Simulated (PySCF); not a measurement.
# C₂H₄BFO₂: core binding energies at several levels of theory

Aim: compute the core binding energies of C₂H₄BFO₂ (`FB1OCCO1`) at several levels, and see how far they spread and what each costs.

The runs use PySCF 2.14.0, with density-fitted response routines of our own; the level of theory stands in each step. All values are computed, except where a source is named. Atoms count from 0, in the outputs and in this text.

### 1 The molecule as given

10 atoms, charge 0, multiplicity 1; geometry from: GFN2-xTB. The atoms were then displaced at random by about 0.01 Å, so the start is not that level's minimum.

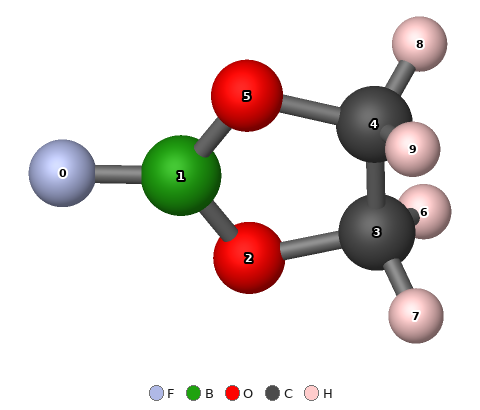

The starting geometry (fluorine light blue, boron green, oxygen red, carbon dark grey, hydrogen pink), atoms numbered.

### 2 Relaxing the molecule at PBE0-D3(BJ)/def2-SVP

What the job is given:

```
{"job": {"xc": "PBE0", "basis": "def2-SVP", "d3": "d3bj", "grid": 1, "shake": 0.01, "kind": "geom"}, "charge": 0, "multiplicity": 1}
F     -1.538930     2.144570     0.786060
B     -0.827800     1.139790     0.409190
O     -1.353400    -0.101330     0.206680
C     -0.237160    -0.948710    -0.177470
C      0.983710    -0.047920    -0.200140
O      0.511320     1.243810     0.189650
H     -0.488920    -1.367240    -1.159360
H     -0.173740    -1.757460     0.548570
H      1.434000     0.039280    -1.164180
H      1.741350    -0.365730     0.539940
```

Launch:

```bash
$ OMP_NUM_THREADS=1 python probes_run.py task.json out
```

The driver reads the jobs from task.json and runs them one after another.

Log:

```text
step   0  E = -353.26566918  max force = 0.030540
step   1  E = -353.26873117  max force = 0.010424
step   2  E = -353.26902236  max force = 0.003314
step   3  E = -353.26907177  max force = 0.001959
step   4  E = -353.26909334  max force = 0.000905
step   5  E = -353.26912419  max force = 0.001182
step   6  E = -353.26915629  max force = 0.001813
step   7  E = -353.26918738  max force = 0.001288
step   8  E = -353.26919733  max force = 0.000270
optimisation converged
```

Run time: 29 s. Hardware: 1 thread of Arm Neoverse V2, shared host; peak memory 0.43 GiB.

The steps of the relaxation:

| step | energy from step 0 (eV) | largest force component (eV/Å) |
| --- | --- | --- |
| 0 | 0.0000 | 1.5704 |
| 1 | -0.0833 | 0.5360 |
| 2 | -0.0912 | 0.1704 |
| 3 | -0.0926 | 0.1007 |
| 4 | -0.0932 | 0.0465 |
| 5 | -0.0940 | 0.0608 |
| 6 | -0.0949 | 0.0932 |
| 7 | -0.0957 | 0.0662 |
| 8 | -0.0960 | 0.0139 |

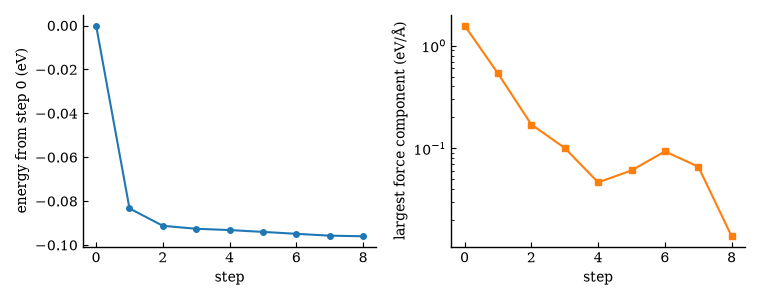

Energy and largest force along the relaxation.

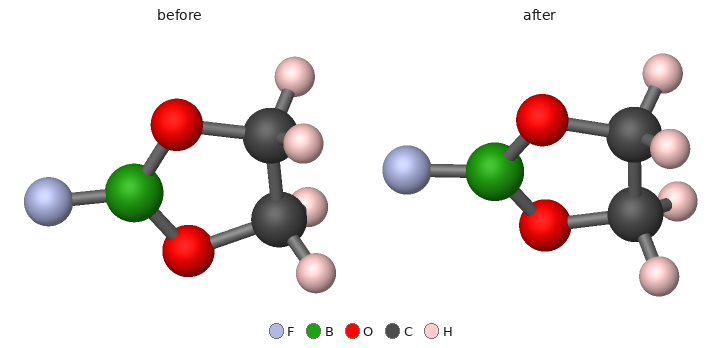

The geometry before (left) and after (right).

Distances of close pairs at the start and the end, largest changes first:

| bond | before (Å) | after (Å) | change (Å) |
| --- | --- | --- | --- |
| O2–C3 | 1.453 | 1.416 | -0.037 |
| C4–H8 | 1.068 | 1.103 | +0.035 |
| F0–B1 | 1.287 | 1.316 | +0.028 |
| C3–C4 | 1.517 | 1.545 | +0.028 |
| C3–H7 | 1.089 | 1.103 | +0.014 |
| C4–O5 | 1.430 | 1.416 | -0.013 |
| C4–H9 | 1.106 | 1.101 | -0.005 |
| C3–H6 | 1.097 | 1.100 | +0.004 |

The end geometry stands in the next job.

| at the end point | value |
| --- | --- |
| point group (found at 0.08 Å tolerance) | C2 |
| rotational constants (GHz, main isotopes) | 7.750, 3.441, 2.462 |
| dipole moment (D) | 3.28 |

### 3 Core holes by ΔSCF: SCAN, X2C

What the job is given:

```
{"job": {"kind": "xps"}, "charge": 0, "multiplicity": 1}
F     -1.643041     2.321390     0.498540
B     -0.957752     1.220101     0.279027
O     -1.550165     0.041747    -0.052275
C     -0.525107    -0.933263    -0.121977
C      0.792729    -0.132589    -0.021743
O      0.398314     1.170765     0.367886
H     -0.608890    -1.495200    -1.064469
H     -0.644893    -1.645426     0.711225
H      1.321018    -0.077930    -0.988152
H      1.488185    -0.549424     0.722368
```

Method: delta-SCF UKS SCAN, pcX-2 on the ionised atom, pcseg-1 elsewhere, spin-free X2C.

Log:

```text
ground state, core basis on atom 0 (F), 135 functions
  cycle   1  E = -353.86466393  |g| = 8.74e-01
  cycle   2  E = -353.66083526  |g| = 1.41e+00
  cycle   3  E = -353.98995379  |g| = 7.81e-02
  cycle   4  E = -353.99102460  |g| = 4.22e-02
  cycle   5  E = -353.99138910  |g| = 1.07e-02
  cycle   6  E = -353.99140133  |g| = 5.70e-03
  cycle   7  E = -353.99140618  |g| = 1.10e-03
  cycle   8  E = -353.99140608  |g| = 2.04e-04
  E(ground) = -354.00279927 Eh
hole in F 1s of atom 0
  cycle   1  E = -327.63534100  |g| = 2.58e+00
  cycle   2  E = -327.67688056  |g| = 2.05e+00
  cycle   3  E = -328.47116773  |g| = 3.41e-01
  cycle   4  E = -328.47370691  |g| = 2.94e-01
  cycle   5  E = -328.50674792  |g| = 2.89e-02
  cycle   6  E = -328.50690039  |g| = 1.82e-02
  cycle   7  E = -328.50705779  |g| = 3.03e-03
  cycle   8  E = -328.50705782  |g| = 3.03e-03
  cycle   9  E = -328.50706049  |g| = 4.90e-04
  E(ion) = -328.52425617 Eh   <S^2> = 0.7561   hole on atom = 1.000   binding energy = 693.306 eV
ground state, core basis on atom 1 (B), 135 functions
  cycle   1  E = -353.94985246  |g| = 1.13e-01
  cycle   2  E = -353.94707371  |g| = 1.71e-01
  cycle   3  E = -353.95151863  |g| = 1.25e-02
  cycle   4  E = -353.95152752  |g| = 9.25e-03
  cycle   5  E = -353.95154193  |g| = 1.78e-03
  cycle   6  E = -353.95154450  |g| = 2.92e-04
  E(ground) = -353.96040985 Eh
hole in B 1s of atom 1
  cycle   1  E = -346.26350678  |g| = 1.18e+00
  cycle   2  E = -345.22309988  |g| = 1.75e+00
  cycle   3  E = -346.54955662  |g| = 4.09e-01
  cycle   4  E = -346.62107582  |g| = 1.78e-01
  cycle   5  E = -346.63009820  |g| = 1.11e-01
  cycle   6  E = -346.63405113  |g| = 4.49e-02
  cycle   7  E = -346.63478274  |g| = 1.71e-02
  cycle   8  E = -346.63485618  |g| = 1.16e-02
  cycle   9  E = -346.63491247  |g| = 1.68e-03
  cycle  10  E = -346.63491595  |g| = 8.08e-04
  cycle  11  E = -346.63491746  |g| = 3.03e-04
  E(ion) = -346.64465274 Eh   <S^2> = 0.7733   hole on atom = 1.000   binding energy = 199.072 eV
ground state, core basis on atom 2 (O), 135 functions
  cycle   1  E = -353.97748161  |g| = 1.02e-01
  cycle   2  E = -353.97650907  |g| = 8.86e-02
  cycle   3  E = -353.97726908  |g| = 5.81e-02
  cycle   4  E = -353.97783009  |g| = 6.19e-03
  cycle   5  E = -353.97783752  |g| = 1.30e-03
  cycle   6  E = -353.97783764  |g| = 2.83e-04
  E(ground) = -353.98387072 Eh
hole in O 1s of atom 2
  cycle   1  E = -333.35054534  |g| = 2.22e+00
  cycle   2  E = -332.82825347  |g| = 2.25e+00
  cycle   3  E = -334.06924204  |g| = 5.31e-01
  cycle   4  E = -334.10211210  |g| = 4.02e-01
  cycle   5  E = -334.15991038  |g| = 7.51e-02
  cycle   6  E = -334.16135069  |g| = 4.25e-02
  cycle   7  E = -334.16194119  |g| = 8.22e-03
  cycle   8  E = -334.16196063  |g| = 3.77e-03
  cycle   9  E = -334.16196688  |g| = 8.17e-04
  cycle  10  E = -334.16196720  |g| = 2.12e-04
  E(ion) = -334.16857020 Eh   <S^2> = 0.7617   hole on atom = 1.000   binding energy = 539.202 eV
ground state, core basis on atom 3 (C), 135 functions
  cycle   1  E = -353.94972275  |g| = 8.68e-02
  cycle   2  E = -353.94766745  |g| = 1.25e-01
  cycle   3  E = -353.95041933  |g| = 2.33e-02
  cycle   4  E = -353.95050206  |g| = 1.06e-02
  cycle   5  E = -353.95052168  |g| = 1.22e-03
  cycle   6  E = -353.95052100  |g| = 4.08e-04
  E(ground) = -353.95878560 Eh
hole in C 1s of atom 3
  cycle   1  E = -342.63203674  |g| = 1.50e+00
  cycle   2  E = -341.54381747  |g| = 2.12e+00
  cycle   3  E = -343.10704312  |g| = 4.52e-01
  cycle   4  E = -343.15514904  |g| = 2.91e-01
  cycle   5  E = -343.18172682  |g| = 6.93e-02
  cycle   6  E = -343.18313595  |g| = 2.79e-02
  cycle   7  E = -343.18341269  |g| = 1.10e-02
  cycle   8  E = -343.18347016  |g| = 3.89e-03
  cycle   9  E = -343.18348142  |g| = 2.30e-03
  cycle  10  E = -343.18348556  |g| = 1.73e-03
  cycle  11  E = -343.18348576  |g| = 4.25e-04
  E(ion) = -343.19096595 Eh   <S^2> = 0.7743   hole on atom = 1.000   binding energy = 293.007 eV
```

It took 18 s on 1 thread of Arm Neoverse V2, shared host; peak memory 0.45 GiB.

Binding energies by hole, beside the orbital energy of the ground state; the difference holds orbital relaxation and, for a density functional, its self-interaction error:

| hole | stands for | environment | ΔSCF (eV) | −ε (eV) | ⟨S²⟩ |
| --- | --- | --- | --- | --- | --- |
| F1s on F0 | F0 | fluorine bonded to B | 693.31 | 666.8 | 0.756 |
| B1s on B1 | B1 | boron bonded to F, 2 O, in a 5-membered ring | 199.07 | 182.3 | 0.773 |
| O1s on O2 | O2, O5 | oxygen bonded to C, B, in a 5-membered ring | 539.20 | 517.3 | 0.762 |
| C1s on C3 | C3, C4 | sp3 CH2 bonded to O | 293.01 | 275.6 | 0.774 |

Each hole run stands for the others of its class of like atoms.

### 4 X-ray photoelectron lines: B3LYP, X2C

Same as in step 3 but for these lines:

```diff
@@ -1,2 +1,2 @@
-{"job": {"kind": "xps"}, "charge": 0, "multiplicity": 1}
+{"job": {"kind": "xps", "xc": "B3LYP"}, "charge": 0, "multiplicity": 1}
 F     -1.643041     2.321390     0.498540
```

Level: delta-SCF UKS B3LYP, pcX-2 on the ionised atom, pcseg-1 elsewhere, spin-free X2C.

Log:

```text
ground state, core basis on atom 0 (F), 135 functions
  cycle   1  E = -354.00291351  |g| = 8.73e-01
  cycle   2  E = -353.83961449  |g| = 1.32e+00
  cycle   3  E = -354.13231704  |g| = 5.44e-02
  cycle   4  E = -354.13274541  |g| = 3.39e-02
  cycle   5  E = -354.13295233  |g| = 8.17e-03
  cycle   6  E = -354.13296064  |g| = 2.87e-03
  cycle   7  E = -354.13296284  |g| = 1.63e-04
  E(ground) = -354.13363759 Eh
hole in F 1s of atom 0
  cycle   1  E = -327.78482332  |g| = 2.59e+00
  cycle   2  E = -327.89454885  |g| = 2.03e+00
  cycle   3  E = -328.64312326  |g| = 2.82e-01
  cycle   4  E = -328.64718568  |g| = 2.19e-01
  cycle   5  E = -328.66490448  |g| = 1.52e-02
  cycle   6  E = -328.66496687  |g| = 7.91e-03
  cycle   7  E = -328.66499687  |g| = 9.28e-04
  cycle   8  E = -328.66499677  |g| = 3.51e-04
  E(ion) = -328.66559551 Eh   <S^2> = 0.7542   hole on atom = 1.000   binding energy = 693.021 eV
ground state, core basis on atom 1 (B), 135 functions
  cycle   1  E = -354.08742764  |g| = 7.09e-02
  cycle   2  E = -354.08675188  |g| = 9.28e-02
  cycle   3  E = -354.08808070  |g| = 8.13e-03
  cycle   4  E = -354.08808845  |g| = 4.31e-03
  cycle   5  E = -354.08809202  |g| = 9.29e-04
  cycle   6  E = -354.08809265  |g| = 1.12e-04
  E(ground) = -354.08815764 Eh
hole in B 1s of atom 1
  cycle   1  E = -346.38284354  |g| = 1.18e+00
  cycle   2  E = -345.95300920  |g| = 1.46e+00
  cycle   3  E = -346.69498704  |g| = 4.06e-01
  cycle   4  E = -346.74791378  |g| = 1.68e-01
  cycle   5  E = -346.75766296  |g| = 4.56e-02
  cycle   6  E = -346.75828944  |g| = 1.82e-02
  cycle   7  E = -346.75840423  |g| = 3.61e-03
  cycle   8  E = -346.75840986  |g| = 1.33e-03
  cycle   9  E = -346.75841177  |g| = 4.08e-04
  E(ion) = -346.75845583 Eh   <S^2> = 0.7596   hole on atom = 1.000   binding energy = 199.451 eV
ground state, core basis on atom 2 (O), 135 functions
  cycle   1  E = -354.11134325  |g| = 7.08e-02
  cycle   2  E = -354.11107557  |g| = 5.20e-02
  cycle   3  E = -354.11133223  |g| = 3.44e-02
  cycle   4  E = -354.11152409  |g| = 4.34e-03
  cycle   5  E = -354.11152841  |g| = 9.45e-04
  cycle   6  E = -354.11152657  |g| = 1.26e-04
  E(ground) = -354.11188195 Eh
hole in O 1s of atom 2
  cycle   1  E = -333.49771963  |g| = 2.24e+00
  cycle   2  E = -333.11484564  |g| = 2.19e+00
  cycle   3  E = -334.25325429  |g| = 4.03e-01
  cycle   4  E = -334.27526101  |g| = 2.83e-01
  cycle   5  E = -334.30359644  |g| = 4.36e-02
  cycle   6  E = -334.30412084  |g| = 2.02e-02
  cycle   7  E = -334.30425756  |g| = 3.56e-03
  cycle   8  E = -334.30426138  |g| = 1.42e-03
  cycle   9  E = -334.30426246  |g| = 3.05e-04
  E(ion) = -334.30471751 Eh   <S^2> = 0.7567   hole on atom = 1.000   binding energy = 538.980 eV
ground state, core basis on atom 3 (C), 135 functions
  cycle   1  E = -354.08477892  |g| = 6.29e-02
  cycle   2  E = -354.08405692  |g| = 8.01e-02
  cycle   3  E = -354.08516660  |g| = 1.44e-02
  cycle   4  E = -354.08519619  |g| = 6.15e-03
  cycle   5  E = -354.08520459  |g| = 6.47e-04
  cycle   6  E = -354.08520468  |g| = 1.60e-04
  E(ground) = -354.08546898 Eh
hole in C 1s of atom 3
  cycle   1  E = -342.77003215  |g| = 1.51e+00
  cycle   2  E = -342.05009727  |g| = 1.92e+00
  cycle   3  E = -343.26707882  |g| = 3.58e-01
  cycle   4  E = -343.30101003  |g| = 2.01e-01
  cycle   5  E = -343.31480223  |g| = 3.36e-02
  cycle   6  E = -343.31523252  |g| = 9.31e-03
  cycle   7  E = -343.31526246  |g| = 3.77e-03
  cycle   8  E = -343.31526914  |g| = 1.37e-03
  cycle   9  E = -343.31527091  |g| = 6.25e-04
  cycle  10  E = -343.31527090  |g| = 2.52e-04
  E(ion) = -343.31545281 Eh   <S^2> = 0.7614   hole on atom = 1.000   binding energy = 293.067 eV
```

Run time: 20 s. Hardware: 1 thread of Arm Neoverse V2, shared host; peak memory 0.52 GiB.

Binding energies by hole, beside the orbital energy of the ground state; the difference holds orbital relaxation and, for a density functional, its self-interaction error:

| hole | stands for | environment | ΔSCF (eV) | −ε (eV) | ⟨S²⟩ |
| --- | --- | --- | --- | --- | --- |
| F1s on F0 | F0 | fluorine bonded to B | 693.02 | 672.3 | 0.754 |
| B1s on B1 | B1 | boron bonded to F, 2 O, in a 5-membered ring | 199.45 | 186.0 | 0.760 |
| O1s on O2 | O2, O5 | oxygen bonded to C, B, in a 5-membered ring | 538.98 | 521.5 | 0.757 |
| C1s on C3 | C3, C4 | sp3 CH2 bonded to O | 293.07 | 279.0 | 0.761 |

Each hole run stands for the others of its class of like atoms.

### 5 Core holes by ΔSCF: PBE0, X2C

Same as in step 4 but for these lines:

```diff
@@ -1,2 +1,2 @@
-{"job": {"kind": "xps", "xc": "B3LYP"}, "charge": 0, "multiplicity": 1}
+{"job": {"kind": "xps", "xc": "PBE0"}, "charge": 0, "multiplicity": 1}
 F     -1.643041     2.321390     0.498540
```

With the program's defaults for keys left out, this is: delta-SCF UKS PBE0, pcX-2 on the ionised atom, pcseg-1 elsewhere, spin-free X2C.

Log:

```text
ground state, core basis on atom 0 (F), 135 functions
  cycle   1  E = -353.63431261  |g| = 7.90e-01
  cycle   2  E = -353.53593397  |g| = 1.11e+00
  cycle   3  E = -353.74203288  |g| = 4.41e-02
  cycle   4  E = -353.74231284  |g| = 2.67e-02
  cycle   5  E = -353.74243671  |g| = 6.89e-03
  cycle   6  E = -353.74244261  |g| = 2.00e-03
  cycle   7  E = -353.74244336  |g| = 1.70e-04
  E(ground) = -353.74318164 Eh
hole in F 1s of atom 0
  cycle   1  E = -327.41323482  |g| = 2.59e+00
  cycle   2  E = -327.60959831  |g| = 1.92e+00
  cycle   3  E = -328.27977394  |g| = 2.50e-01
  cycle   4  E = -328.28488194  |g| = 1.77e-01
  cycle   5  E = -328.29651986  |g| = 1.29e-02
  cycle   6  E = -328.29656782  |g| = 6.36e-03
  cycle   7  E = -328.29658614  |g| = 8.52e-04
  cycle   8  E = -328.29658676  |g| = 3.54e-04
  E(ion) = -328.29721142 Eh   <S^2> = 0.7547   hole on atom = 1.000   binding energy = 692.420 eV
ground state, core basis on atom 1 (B), 135 functions
  cycle   1  E = -353.69636884  |g| = 8.71e-02
  cycle   2  E = -353.69561912  |g| = 1.03e-01
  cycle   3  E = -353.69726242  |g| = 1.00e-02
  cycle   4  E = -353.69727596  |g| = 4.44e-03
  cycle   5  E = -353.69727912  |g| = 7.32e-04
  cycle   6  E = -353.69727910  |g| = 9.10e-05
  E(ground) = -353.69738587 Eh
hole in B 1s of atom 1
  cycle   1  E = -346.01968343  |g| = 1.18e+00
  cycle   2  E = -345.70905407  |g| = 1.34e+00
  cycle   3  E = -346.33785451  |g| = 3.84e-01
  cycle   4  E = -346.38686400  |g| = 1.41e-01
  cycle   5  E = -346.39380902  |g| = 3.62e-02
  cycle   6  E = -346.39421171  |g| = 1.51e-02
  cycle   7  E = -346.39429318  |g| = 3.10e-03
  cycle   8  E = -346.39429894  |g| = 1.39e-03
  cycle   9  E = -346.39430104  |g| = 4.99e-04
  E(ion) = -346.39438819 Eh   <S^2> = 0.7648   hole on atom = 1.000   binding energy = 198.725 eV
ground state, core basis on atom 2 (O), 135 functions
  cycle   1  E = -353.72115516  |g| = 9.33e-02
  cycle   2  E = -353.72095279  |g| = 4.78e-02
  cycle   3  E = -353.72101804  |g| = 4.38e-02
  cycle   4  E = -353.72133564  |g| = 3.53e-03
  cycle   5  E = -353.72133697  |g| = 7.28e-04
  cycle   6  E = -353.72133862  |g| = 1.05e-04
  E(ground) = -353.72176149 Eh
hole in O 1s of atom 2
  cycle   1  E = -333.12146229  |g| = 2.24e+00
  cycle   2  E = -332.86175467  |g| = 2.08e+00
  cycle   3  E = -333.88764565  |g| = 3.70e-01
  cycle   4  E = -333.91043988  |g| = 2.36e-01
  cycle   5  E = -333.93018568  |g| = 3.66e-02
  cycle   6  E = -333.93057528  |g| = 1.54e-02
  cycle   7  E = -333.93065510  |g| = 3.01e-03
  cycle   8  E = -333.93065842  |g| = 1.34e-03
  cycle   9  E = -333.93065988  |g| = 3.32e-04
  E(ion) = -333.93112208 Eh   <S^2> = 0.7580   hole on atom = 1.000   binding energy = 538.531 eV
ground state, core basis on atom 3 (C), 135 functions
  cycle   1  E = -353.69454300  |g| = 7.99e-02
  cycle   2  E = -353.69374782  |g| = 8.72e-02
  cycle   3  E = -353.69503167  |g| = 2.08e-02
  cycle   4  E = -353.69510329  |g| = 5.69e-03
  cycle   5  E = -353.69511067  |g| = 5.06e-04
  cycle   6  E = -353.69511126  |g| = 1.55e-04
  E(ground) = -353.69544763 Eh
hole in C 1s of atom 3
  cycle   1  E = -342.40175757  |g| = 1.51e+00
  cycle   2  E = -341.86270051  |g| = 1.77e+00
  cycle   3  E = -342.90157266  |g| = 3.40e-01
  cycle   4  E = -342.93480199  |g| = 1.72e-01
  cycle   5  E = -342.94510004  |g| = 2.90e-02
  cycle   6  E = -342.94542963  |g| = 8.44e-03
  cycle   7  E = -342.94545702  |g| = 3.48e-03
  cycle   8  E = -342.94546378  |g| = 1.41e-03
  cycle   9  E = -342.94546716  |g| = 6.02e-04
  cycle  10  E = -342.94546731  |g| = 1.78e-04
  E(ion) = -342.94574474 Eh   <S^2> = 0.7652   hole on atom = 1.000   binding energy = 292.514 eV
```

It took 19 s on 1 thread of Arm Neoverse V2, shared host; peak memory 0.51 GiB.

Binding energies by hole, beside the orbital energy of the ground state; the difference holds orbital relaxation and, for a density functional, its self-interaction error:

| hole | stands for | environment | ΔSCF (eV) | −ε (eV) | ⟨S²⟩ |
| --- | --- | --- | --- | --- | --- |
| F1s on F0 | F0 | fluorine bonded to B | 692.42 | 674.7 | 0.755 |
| B1s on B1 | B1 | boron bonded to F, 2 O, in a 5-membered ring | 198.72 | 186.8 | 0.765 |
| O1s on O2 | O2, O5 | oxygen bonded to C, B, in a 5-membered ring | 538.53 | 523.7 | 0.758 |
| C1s on C3 | C3, C4 | sp3 CH2 bonded to O | 292.51 | 280.3 | 0.765 |

Each hole run stands for the others of its class of like atoms.

### 6 Core-electron binding energies: PBE, X2C

Same as in step 5 but for these lines:

```diff
@@ -1,2 +1,2 @@
-{"job": {"kind": "xps", "xc": "PBE0"}, "charge": 0, "multiplicity": 1}
+{"job": {"kind": "xps", "xc": "PBE"}, "charge": 0, "multiplicity": 1}
 F     -1.643041     2.321390     0.498540
```

Level: delta-SCF UKS PBE, pcX-2 on the ionised atom, pcseg-1 elsewhere, spin-free X2C.

Log:

```text
ground state, core basis on atom 0 (F), 135 functions
  cycle   1  E = -353.59570403  |g| = 8.82e-01
  cycle   2  E = -353.26853876  |g| = 1.63e+00
  cycle   3  E = -353.73010300  |g| = 1.01e-01
  cycle   4  E = -353.73181081  |g| = 5.89e-02
  cycle   5  E = -353.73241339  |g| = 1.48e-02
  cycle   6  E = -353.73244017  |g| = 6.30e-03
  cycle   7  E = -353.73244912  |g| = 6.12e-04
  cycle   8  E = -353.73244839  |g| = 2.04e-04
  E(ground) = -353.73339434 Eh
hole in F 1s of atom 0
  cycle   1  E = -327.40948035  |g| = 2.61e+00
  cycle   2  E = -327.24133796  |g| = 2.29e+00
  cycle   3  E = -328.23245944  |g| = 4.43e-01
  cycle   4  E = -328.22225878  |g| = 4.43e-01
  cycle   5  E = -328.29750236  |g| = 3.32e-02
  cycle   6  E = -328.29774872  |g| = 2.08e-02
  cycle   7  E = -328.29795560  |g| = 1.84e-03
  cycle   8  E = -328.29795615  |g| = 8.04e-04
  cycle   9  E = -328.29795721  |g| = 5.19e-04
  cycle  10  E = -328.29795705  |g| = 1.02e-04
  E(ion) = -328.29876147 Eh   <S^2> = 0.7538   hole on atom = 1.000   binding energy = 692.112 eV
ground state, core basis on atom 1 (B), 135 functions
  cycle   1  E = -353.68664972  |g| = 9.16e-02
  cycle   2  E = -353.68470458  |g| = 1.33e-01
  cycle   3  E = -353.68745541  |g| = 2.07e-02
  cycle   4  E = -353.68750106  |g| = 1.06e-02
  cycle   5  E = -353.68752253  |g| = 1.97e-03
  cycle   6  E = -353.68752255  |g| = 2.50e-04
  E(ground) = -353.68766088 Eh
hole in B 1s of atom 1
  cycle   1  E = -346.02749510  |g| = 1.19e+00
  cycle   2  E = -344.70897468  |g| = 1.94e+00
  cycle   3  E = -346.31809833  |g| = 4.25e-01
  cycle   4  E = -346.38983193  |g| = 2.13e-01
  cycle   5  E = -346.40605684  |g| = 1.10e-01
  cycle   6  E = -346.40966318  |g| = 4.77e-02
  cycle   7  E = -346.41053546  |g| = 4.10e-03
  cycle   8  E = -346.41053556  |g| = 4.66e-03
  cycle   9  E = -346.41054224  |g| = 1.82e-03
  cycle  10  E = -346.41054451  |g| = 6.46e-04
  cycle  11  E = -346.41054396  |g| = 1.31e-04
  E(ion) = -346.41065623 Eh   <S^2> = 0.7640   hole on atom = 1.000   binding energy = 198.017 eV
ground state, core basis on atom 2 (O), 135 functions
  cycle   1  E = -353.71118317  |g| = 1.17e-01
  cycle   2  E = -353.71030460  |g| = 8.19e-02
  cycle   3  E = -353.71020218  |g| = 8.58e-02
  cycle   4  E = -353.71144335  |g| = 1.04e-02
  cycle   5  E = -353.71146133  |g| = 2.11e-03
  cycle   6  E = -353.71146275  |g| = 4.02e-04
  E(ground) = -353.71195834 Eh
hole in O 1s of atom 2
  cycle   1  E = -333.12199814  |g| = 2.25e+00
  cycle   2  E = -332.21504522  |g| = 2.55e+00
  cycle   3  E = -333.79324791  |g| = 6.28e-01
  cycle   4  E = -333.81743252  |g| = 5.53e-01
  cycle   5  E = -333.92818963  |g| = 1.15e-01
  cycle   6  E = -333.93163272  |g| = 6.30e-02
  cycle   7  E = -333.93291972  |g| = 9.51e-03
  cycle   8  E = -333.93294660  |g| = 3.95e-03
  cycle   9  E = -333.93295475  |g| = 4.95e-04
  E(ion) = -333.93352356 Eh   <S^2> = 0.7564   hole on atom = 1.000   binding energy = 538.199 eV
ground state, core basis on atom 3 (C), 135 functions
  cycle   1  E = -353.68492285  |g| = 9.15e-02
  cycle   2  E = -353.68283259  |g| = 1.22e-01
  cycle   3  E = -353.68522960  |g| = 4.02e-02
  cycle   4  E = -353.68548173  |g| = 1.52e-02
  cycle   5  E = -353.68552773  |g| = 1.56e-03
  cycle   6  E = -353.68552951  |g| = 4.63e-04
  E(ground) = -353.68592970 Eh
hole in C 1s of atom 3
  cycle   1  E = -342.40793902  |g| = 1.52e+00
  cycle   2  E = -340.32662421  |g| = 2.60e+00
  cycle   3  E = -342.75707881  |g| = 7.10e-01
  cycle   4  E = -342.84765913  |g| = 5.45e-01
  cycle   5  E = -342.94660484  |g| = 1.32e-01
  cycle   6  E = -342.95234768  |g| = 5.48e-02
  cycle   7  E = -342.95334972  |g| = 1.26e-02
  cycle   8  E = -342.95340436  |g| = 4.41e-03
  cycle   9  E = -342.95341172  |g| = 2.13e-03
  cycle  10  E = -342.95341285  |g| = 4.90e-04
  E(ion) = -342.95372854 Eh   <S^2> = 0.7620   hole on atom = 1.000   binding energy = 292.038 eV
```

Wall time 11 s (1 thread of Arm Neoverse V2, shared host); peak memory 0.51 GiB.

The holes in one table. −ε is the ground-state orbital energy:

| hole | stands for | environment | ΔSCF (eV) | −ε (eV) | ⟨S²⟩ |
| --- | --- | --- | --- | --- | --- |
| F1s on F0 | F0 | fluorine bonded to B | 692.11 | 660.6 | 0.754 |
| B1s on B1 | B1 | boron bonded to F, 2 O, in a 5-membered ring | 198.02 | 179.1 | 0.764 |
| O1s on O2 | O2, O5 | oxygen bonded to C, B, in a 5-membered ring | 538.20 | 511.3 | 0.756 |
| C1s on C3 | C3, C4 | sp3 CH2 bonded to O | 292.04 | 271.0 | 0.762 |

Each hole run stands for the others of its class of like atoms.

[end of part 1 of 2]
